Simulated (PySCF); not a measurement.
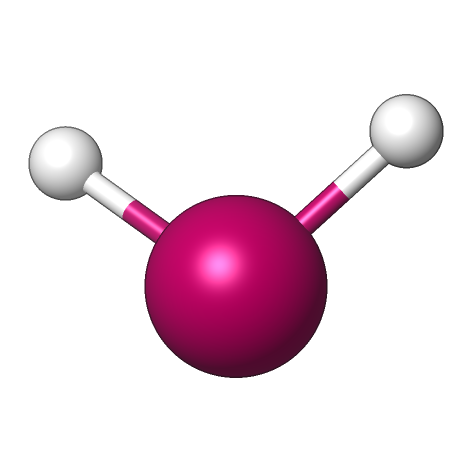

(Drawn from a calculation with PySCF.)

A ball-and-stick model of a molecule. Colours: lawrencium pink, hydrogen white.

State: charge +1, singlet.

Describe the molecule.

Formula LrH₂⁺. This geometry has C2v symmetry. Coordination: 1 Lr bent.

The search tried a few shapes and spins; others may lie lower.

Run time: the PySCF run behind this (3 atoms in its input) needed 20 s of wall time on 4 threads (processor not recorded).
